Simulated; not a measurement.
# Thickness series of a TiC/WS2/TiC junction

Aim: the conductance of TiC/WS2/TiC junctions as the barrier thickens. Both electrodes are TiC rock salt(111); the barrier is WS2 2H layers (two layers in the relaxed core). In the first transport cell, after relaxation, the nearest pair of electrode and barrier is C–S at 3.23 Å, at a slant, too long for a bond, at the lower face and C–S at 3.22 Å, at a slant, too long for a bond, at the upper one. A gap without bonds adds to the barrier. All share a net of side 3.17 Å, which strains the lower electrode by +3.5 % and the barrier by +0.0 %, against typed lattice constants near PBE's. The first steps treat the bulk electrodes alone.

Program: an electronic-structure code. Level of theory: PBE+D3(BJ) DFT, plane waves, PAW files, in the first sound run; inputs show where later runs differ. Results are calculated unless marked as measured.

### 1. The starting structure

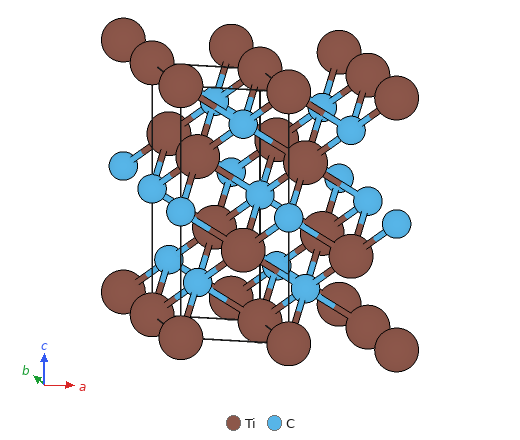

The starting structure, seen slightly off an axis (titanium brown, carbon blue). 2×2×1 cells are drawn. Bonds to atoms that aren't drawn are left out. Some periodic images of atoms are drawn too.

As a file:

```cif
data_structure
_symmetry_space_group_name_H-M 'P 1'
_symmetry_Int_Tables_number 1
_cell_length_a 3.1700
_cell_length_b 3.1700
_cell_length_c 7.3142
_cell_angle_alpha 90.000
_cell_angle_beta 90.000
_cell_angle_gamma 120.000
_cell_volume 63.65
loop_
_atom_site_label
_atom_site_type_symbol
_atom_site_fract_x
_atom_site_fract_y
_atom_site_fract_z
_atom_site_occupancy
Ti1 Ti 0.00000 0.00000 0.00000 1
C2 C 0.33333 0.66667 0.16667 1
Ti3 Ti 0.66667 0.33333 0.33333 1
C4 C 0.00000 0.00000 0.50000 1
Ti5 Ti 0.33333 0.66667 0.66667 1
C6 C 0.66667 0.33333 0.83333 1
```

### 2. Layer spacing of the electrode

The electrode is held to the junction's net and relaxed along the normal; its spacing is used for the ideal lead layers.

input.yaml reads:

```yaml
crystal:
  lattice:
    - [3.17, 0.0, 0.0]
    - [-1.585, 2.74530053, 0.0]
    - [0.0, 0.0, 7.3142082553]
  atoms:
    - { symbol: Ti, position: [0.0, 0.0, 0.0] }
    - { symbol: C, position: [0.3333333333, 0.6666666667, 0.1666666667] }
    - { symbol: Ti, position: [0.6666666667, 0.3333333333, 0.3333333333] }
    - { symbol: C, position: [0.0, 0.0, 0.5] }
    - { symbol: Ti, position: [0.3333333333, 0.6666666667, 0.6666666667] }
    - { symbol: C, position: [0.6666666667, 0.3333333333, 0.8333333333] }
kpoints:
  mp_grid: { grid: [12, 12, 4] }
scf:
  occupations: { method: fermi_dirac, width: 0.1 }
  max_iter: 150
hamiltonian:
  xc: pbe
  dispersion: d3bj
relax:
  f_tol: 0.01
  max_steps: 40
  cell: { fix: [a, b, angles] }
```

The run is started by

```
dft run input.yaml --threads 4 --pin off --max-ram 10240MiB --backend cpu --events-out ev --progress --plain --runs-dir out
```

Numbers of over 12 decimals in the logs are rounded to 6 here.

The program printed:

```text
Engine: dft, aarch64-unknown-linux-gnu
Pseudopotentials: kind: paw
Pseudopotential: Ti, paw, valence charge 12, recommended cutoff 420 eV (normal), Ti.paw
Pseudopotential: C, paw, valence charge 4, recommended cutoff 420 eV (normal), C.paw
Functional definition: PBE
  parameter kappa = 0.804
  parameter beta = 0.066725
  exchange = pbe_x(kappa = kappa, mu = beta*pi^2/3)
  correlation = pbe_c(beta = beta)
Crystal: 6 atoms, lattice volume = 63.653 Å³
Basis set: ecut = 420 eV, 1213 PW (Γ), exchange–correlation on 48×48×100 points (8 copies of the dense FFT grid, shifted against one another)
Bands: 30, of which v1, the nominal top of the filled ones, is band 24 counted from 1 (23 counted from 0)
Symmetry: 36 space group operations
Space group: R-3m (ITA 166), of the structure as read, at distance tolerance 4.0e-5 Å
k-points: 69 of 576
Non-local potential: Ti, projectors of the file, l = 0: 3, l = 1: 2, l = 2: 3, l = 3: 1
Non-local potential: C, projectors of the file, l = 0: 2, l = 1: 2, l = 2: 1
PAW form: soft (Blöchl's): semilocal exchange-correlation on the pseudo side does not see the compensation charge
PAW one-centre angular grid: Ti, 590 points (default); XC on 64 Gauss nodes
PAW one-centre angular grid: C, 110 points (default); XC on 64 Gauss nodes
Initial density: superposition of atomic densities (neutral atoms: chi_scale 0, normalization atom), corrected by the library's trained network
Initial wavefunctions: pseudopotential atomic-orbital guess
Functional: x = pbe(κ = 0.804, μ = 0.219515), c = pbe(β = 0.066725)
SCF iter   1: F=—  HF=-8259.160242 eV  |F-HF|=—  |Δ(HF+E_count)|=         —  Δρ=3.86e-3  dr2=6.32e-3  ethr=1.77e-3  ⟨swp⟩=4.0  Hψ=7755  notcnv=0
preconditioner: auto → Kerker (q_TF=auto, 2.603 Å⁻¹)  [metal: Δε(μ)=0.140 eV  Ē_g=6.526 eV  σ=0.100 eV  W_gap=0.34  n_scr=24 (ndim 8)  ℏωp=22.8 eV  f_vac=0.000  D(μ)=0.94/eV (n_scr^D=2)]
SCF iter   2: F=—  HF=-8259.159054 eV  |F-HF|=—  |Δ(HF+E_count)|=   1.19e-3  Δρ=1.85e-3  dr2=9.78e-4  ethr=1.32e-5  ⟨swp⟩=2.2  Hψ=3212  notcnv=0
SCF iter   3: F=—  HF=-8259.159086 eV  |F-HF|=—  |Δ(HF+E_count)|=   3.23e-5  Δρ=1.03e-3  dr2=3.09e-4  ethr=2.04e-6  ⟨swp⟩=2.0  Hψ=2497  notcnv=0
SCF iter   4: F=—  HF=-8259.159097 eV  |F-HF|=—  |Δ(HF+E_count)|=   1.10e-5  Δρ=1.32e-4  dr2=9.22e-6  ethr=6.44e-7  ⟨swp⟩=2.2  Hψ=2544  notcnv=0
SCF iter   5: F=—  HF=-8259.159090 eV  |F-HF|=—  |Δ(HF+E_count)|=   7.14e-6  Δρ=2.68e-5  dr2=2.69e-7  ethr=1.92e-8  ⟨swp⟩=2.0  Hψ=2895  notcnv=0
SCF iter   6: F=-8259.159090 eV  HF=-8259.159090 eV  |F-HF|=1.31e-9  |Δ(HF+E_count)|=   9.50e-9  Δρ=8.89e-6  dr2=3.37e-8  ethr=2.08e-10  ⟨swp⟩=4.0  Hψ=6313  notcnv=0
SCF 1 converged in 6 iterations: F = -8259.159090 eV  dr2 = 3.37e-8
  greatest PAW one-centre occupation: 0.999 electrons in one spin orbital (limit 2), on the Ti atom at site 4 (counted from 0), in its partial waves of l = 0
relax step   1: F+E_penalty+E_count = -8259.15909023 eV  Δ(F+E_penalty+E_count) = +0.000e0 eV  max|allowed force component| = 3.186e-26 eV/Å  Δτ_max = 0.0000 Å  P = -16.351 GPa  Ω = 63.653 Å³  fix = [a, b, alpha, beta, gamma]  reactions: a -22.284, b -22.284 GPa  (6 SCF iters, dr2 threshold 1.00e-7 eV, accepted)
Crystal: 6 atoms, lattice volume = 62.690 Å³
Basis set: ecut = 420 eV, 1201 PW (Γ), exchange–correlation on 48×48×100 points (8 copies of the dense FFT grid, shifted against one another)
Initial density: handed on by an earlier stage of this run
Initial wavefunctions: those handed on with the density
iter 1 solved again at ethr=1.08e-5 eV; its pass at ethr=3.10e-3 eV (dr2=5.19e-3 eV) is discarded
SCF iter   1: F=—  HF=-8259.170297 eV  |F-HF|=—  |Δ(HF+E_count)|=         —  Δρ=2.82e-3  dr2=5.65e-3  ethr=1.08e-5  ⟨swp⟩=1.7  Hψ=10998  notcnv=0
preconditioner: auto → Kerker (q_TF=auto, 2.610 Å⁻¹)  [metal: Δε(μ)=0.087 eV  Ē_g=6.629 eV  σ=0.100 eV  W_gap=0.21  n_scr=22 (ndim 8)  ℏωp=23.0 eV  f_vac=0.000  D(μ)=0.91/eV (n_scr^D=2)]
SCF iter   2: F=—  HF=-8259.169352 eV  |F-HF|=—  |Δ(HF+E_count)|=   9.45e-4  Δρ=1.12e-3  dr2=5.27e-4  ethr=1.08e-5  ⟨swp⟩=2.0  Hψ=2900  notcnv=0
SCF iter   3: F=—  HF=-8259.169297 eV  |F-HF|=—  |Δ(HF+E_count)|=   5.52e-5  Δρ=5.68e-4  dr2=1.30e-4  ethr=1.10e-6  ⟨swp⟩=2.4  Hψ=2986  notcnv=0
SCF iter   4: F=—  HF=-8259.169281 eV  |F-HF|=—  |Δ(HF+E_count)|=   1.61e-5  Δρ=1.40e-4  dr2=9.09e-6  ethr=2.71e-7  ⟨swp⟩=2.1  Hψ=2758  notcnv=0
SCF iter   5: F=-8259.169279 eV  HF=-8259.169279 eV  |F-HF|=1.98e-7  |Δ(HF+E_count)|=   1.59e-6  Δρ=2.68e-5  dr2=4.64e-7  ethr=1.25e-9  ⟨swp⟩=2.9  Hψ=7391  notcnv=0
SCF 2 converged in 5 iterations: F = -8259.169279 eV  dr2 = 4.64e-7
relax step   2: F+E_penalty+E_count = -8259.16927926 eV  Δ(F+E_penalty+E_count) = -1.019e-2 eV  max|allowed force component| = 8.061e-26 eV/Å  Δτ_max = 0.0000 Å  P = -13.227 GPa  Ω = 62.690 Å³  energy of the carried Pulay correction = +1.528e-3 eV  fix = [a, b, alpha, beta, gamma]  reactions: a -20.661, b -20.661 GPa  (5 SCF iters, dr2 threshold 6.00e-7 eV, accepted)
Crystal: 6 atoms, lattice volume = 62.948 Å³
iter 1 solved again at ethr=8.87e-7 eV; its pass at ethr=3.10e-3 eV (dr2=4.26e-4 eV) is discarded
SCF iter   1: F=—  HF=-8259.170230 eV  |F-HF|=—  |Δ(HF+E_count)|=         —  Δρ=7.36e-4  dr2=3.81e-4  ethr=8.87e-7  ⟨swp⟩=2.0  Hψ=10554  notcnv=0
preconditioner: auto → Kerker (q_TF=auto, 2.608 Å⁻¹)  [metal: Δε(μ)=0.106 eV  Ē_g=6.592 eV  σ=0.100 eV  W_gap=0.25  n_scr=24 (ndim 8)  ℏωp=22.9 eV  f_vac=0.000  D(μ)=0.92/eV (n_scr^D=2)]
SCF iter   2: F=—  HF=-8259.170172 eV  |F-HF|=—  |Δ(HF+E_count)|=   5.76e-5  Δρ=2.97e-4  dr2=3.64e-5  ethr=7.94e-7  ⟨swp⟩=2.0  Hψ=2901  notcnv=0
SCF iter   3: F=—  HF=-8259.170169 eV  |F-HF|=—  |Δ(HF+E_count)|=   3.82e-6  Δρ=1.49e-4  dr2=8.64e-6  ethr=7.58e-8  ⟨swp⟩=2.6  Hψ=3263  notcnv=0
SCF iter   4: F=—  HF=-8259.170168 eV  |F-HF|=—  |Δ(HF+E_count)|=   9.29e-7  Δρ=3.90e-5  dr2=6.62e-7  ethr=1.80e-8  ⟨swp⟩=2.1  Hψ=2731  notcnv=0
SCF iter   5: F=-8259.170168 eV  HF=-8259.170168 eV  |F-HF|=1.51e-8  |Δ(HF+E_count)|=   1.19e-7  Δρ=7.09e-6  dr2=3.34e-8  ethr=1.25e-9  ⟨swp⟩=4.0  Hψ=5961  notcnv=0
SCF 3 converged in 5 iterations: F = -8259.170168 eV  dr2 = 3.34e-8
relax step   3: F+E_penalty+E_count = -8259.17016761 eV  Δ(F+E_penalty+E_count) = -8.884e-4 eV  max|allowed force component| = 1.554e-25 eV/Å  Δτ_max = 0.0000 Å  P = -14.086 GPa  Ω = 62.948 Å³  energy of the carried Pulay correction = +1.117e-3 eV  fix = [a, b, alpha, beta, gamma]  reactions: a -21.118, b -21.118 GPa  (5 SCF iters, dr2 threshold 6.00e-7 eV, accepted)
[...]
relax step   4: F+E_penalty+E_count = -8259.16911288 eV  Δ(F+E_penalty+E_count) = +1.055e-3 eV  max|allowed force component| = 5.477e-26 eV/Å  Δτ_max = 0.0000 Å  P = -14.105 GPa  Ω = 62.948 Å³  fix = [a, b, alpha, beta, gamma]  reactions: a -21.127, b -21.127 GPa  stress off target by 5.98e-2 GPa on what of the cell is left free  SCF on the basis re-selected at this cell (its energy is not comparable with the rows above)  (5 SCF iters)
[...]
relax step   5: F+E_penalty+E_count = -8259.16912945 eV  Δ(F+E_penalty+E_count) = -1.658e-5 eV  max|allowed force component| = 7.012e-26 eV/Å  Δτ_max = 0.0000 Å  P = -14.074 GPa  Ω = 62.939 Å³  energy of the carried Pulay correction = +1.484e-5 eV  fix = [a, b, alpha, beta, gamma]  reactions: a -21.111, b -21.111 GPa  (4 SCF iters, dr2 threshold 8.93e-9 eV, accepted)
iter 1 solved again at ethr=3.32e-8 eV; its pass at ethr=3.10e-3 eV (dr2=1.59e-5 eV) is discarded
SCF iter   1: F=—  HF=-8259.169118 eV  |F-HF|=—  |Δ(HF+E_count)|=         —  Δρ=1.53e-6  dr2=1.02e-9  ethr=3.32e-8  ⟨swp⟩=3.1  Hψ=12241  notcnv=0
eigensolver tolerance schedule: the retry pair's looser diagonalisation over-reported the residual by 15665.34 of it (diagonalisation noise at 0.20 of the residual, at the tolerance the schedule requests for it); recorded, not acted on — ethr = c·dr2/N_el stays at c = 1.0e-1
SCF iter   2: F=—  HF=-8259.169123 eV  |F-HF|=—  |Δ(HF+E_count)|=   4.27e-6  Δρ=8.92e-7  dr2=3.62e-10  ethr=2.12e-12  ⟨swp⟩=3.3  Hψ=4217  notcnv=0
SCF iter   3: F=—  HF=-8259.169123 eV  |F-HF|=—  |Δ(HF+E_count)|=  9.09e-12  Δρ=4.29e-7  dr2=1.27e-10  ethr=1.00e-12  ⟨swp⟩=2.0  Hψ=2894  notcnv=0
SCF iter   4: F=-8259.169123 eV  HF=-8259.169123 eV  |F-HF|=0.00e0  |Δ(HF+E_count)|=  2.00e-11  Δρ=1.18e-7  dr2=4.52e-12  ethr=1.00e-12  ⟨swp⟩=4.0  Hψ=6022  notcnv=0
SCF 6 converged in 4 iterations: F = -8259.169123 eV  dr2 = 4.52e-12
relax step   6: F+E_penalty+E_count = -8259.16912269 eV  Δ(F+E_penalty+E_count) = +6.767e-6 eV  max|allowed force component| = 7.165e-26 eV/Å  Δτ_max = 0.0000 Å  P = -14.074 GPa  Ω = 62.939 Å³  fix = [a, b, alpha, beta, gamma]  reactions: a -21.111, b -21.111 GPa  stress off target by 7.50e-4 GPa on what of the cell is left free  SCF on the basis re-selected at this cell (its energy is not comparable with the rows above)  (4 SCF iters)
basis re-selected at this cell: Δ(F+E_penalty+E_count) = +6.767e-6 eV, ΔP = -0.000 GPa vs the last step (what re-selecting the basis moved, of the pressure what is left beyond the Pulay correction that the steps carried, after the strain that the cell walked since its last selection, with what the two solves' SCF thresholds leave and, on support functions, any second-order correction that the steps lacked; it is no m [...]
SCF converged after 4 iterations
Free energy (F): -8259.169123 eV
Harris-Foulkes:  -8259.169123 eV  (|F-HF|=0.00e0)
Internal energy: -8259.138058 eV  (E = F + TS)
E sigma→0 (E₀):  -8259.153590 eV
Entropy (-TS):   -0.031064 eV (-5.177 meV/atom)
Fermi energy:    14.208213 eV
--- Per-component energies (eV) ---
  E_band       = -358.700349
  E_kinetic    = 1080.974607
  E_local      = -2383.924214  (includes V_loc(G=0)·N_el)
  E_nonlocal   = 95.716056
  E_hartree    = 961.609493
  E_xc         = -440.424182
  E_vxc        = -549.836465  (∫ρ·V_xc dr)
  E_paw        = -3435.131694  (= ΣΔE_a)
  E_vpaw       = -524.849748  (= ΣTr[D̂ρ^β])
  E_aug_tail   = 0.000405  (compensation charges beyond the density's cutoff)
  E_ewald      = -4135.372650
  E_disp       = -2.585879  (pairwise vdW)
  E_smearing   = -0.031064  (= −TS)
  E_closure    = 0.000000  (closes the sum)
  Σ components = -8259.169123   (vs F -8259.169123, Δ=0.00e0)
--- Forces (eV/Å), atoms counted from 1 ---
  atom   1  Ti     0.00000000     0.00000000     0.00000000
  atom   2  C      0.00000000     0.00000000     0.00000000
  atom   3  Ti    -0.00000000    -0.00000000    -0.00000000
  atom   4  C      0.00000000     0.00000000     0.00000000
  atom   5  Ti     0.00000000     0.00000000     0.00000000
  atom   6  C     -0.00000000    -0.00000000     0.00000000
  max |Σ_I F_I| component: 6.75e-26 eV/Å
--- Stress (GPa, compression-positive) ---
      -21.111013       0.000000       0.000000
       -0.000000     -21.111013      -0.000000
       -0.000000      -0.000000      -0.000750
  P = ⅓ Tr σ = -14.0743 GPa (-140.743 kbar)
--- Relaxed structure (4 steps of the walk, 4 accepted, 2 SCFs on fresh bases) ---
  F+E_penalty+E_count = -8259.16912269 eV   max|allowed force component| = 7.165e-26 eV/Å   (the final SCF, on the basis selected at the relaxed cell)
  cell:  # Å, volume = 62.9387 Å³
    - [3.170000, 0, 0]
    - [-1.585000, 2.745301, 0]
    - [0, 0, 7.232170]
  atoms:
    - { symbol: Ti, position: [0, 0, 0] }
    - { symbol: C, position: [0.333333, 0.666667, 0.166667] }
    - { symbol: Ti, position: [0.666667, 0.333333, 0.333333] }
    - { symbol: C, position: [0, 0, 0.5] }
    - { symbol: Ti, position: [0.333333, 0.666667, 0.666667] }
    - { symbol: C, position: [0.666667, 0.333333, 0.833333] }
```

It took 9.2 s on 4 threads of Arm Neoverse V1, shared host; peak memory 0.45 GiB; 34 s of CPU time.

Step by step:

```tsv
step	energy less that of the first step (eV)	largest force component (eV/Å)	pressure (GPa)	volume (Å³)
1	0.0000	0.0000	-16.35	63.65
2	-0.0102	0.0000	-13.23	62.69
3	-0.0111	0.0000	-14.09	62.95
4*	-0.0100	0.0000	-14.10	62.95
5	-0.0100	0.0000	-14.07	62.94
6*	-0.0100	0.0000	-14.07	62.94
```

Relaxation steps marked * repeat the geometry before them on a plane-wave basis chosen anew for their cell, so energy and pressure can jump there.

Forces are held to the 36 operations that the run works with; a distortion that breaks them can't arise in this run.

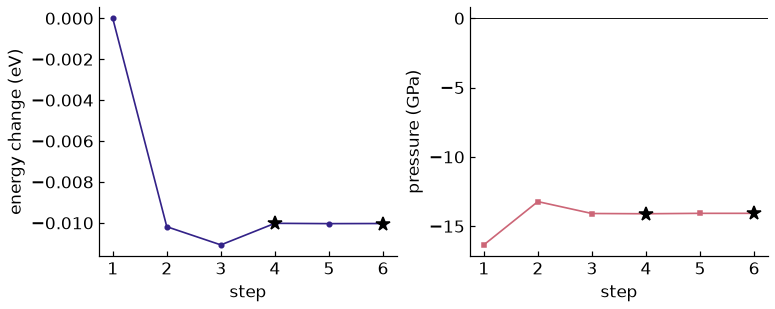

Energy and pressure along the relaxation. Stars mark steps on a basis chosen anew.

```tsv
conventional cell, symmetrised	before	after	change
a (Å)	3.170	3.170	+0.0 %
b (Å)	3.170	3.170	+0.0 %
c (Å)	7.314	7.232	-1.1 %
volume (Å³/atom)	10.61	10.49	-1.1 %
```

The relaxed structure:

```xyz
6
Lattice="3.1700 0.0000 0.0000 -1.5850 2.7453 0.0000 0.0000 0.0000 7.2322" Properties=species:S:1:pos:R:3 pbc="T T T"
Ti    0.0000    0.0000    0.0000
C     0.0000    1.8302    1.2054
Ti    1.5850    0.9151    2.4107
C     0.0000    0.0000    3.6161
Ti    0.0000    1.8302    4.8214
C     1.5850    0.9151    6.0268
```

This step gave:

```yaml
free_energy: -8259.1691 eV
fermi_energy: 14.21 eV
pressure: -14.07 GPa
```

(Part 1 of 5 ends here.)

[Logs are printed without paths, hosts, clocks, repeated set-up lines and the standing remarks that a program may print on its own settings, such as how far it seeks lower states.]

[Hosts, paths, dates, database ids (printed as entryN), source tags and the programs' standing remarks are cut or masked in the printed files.]
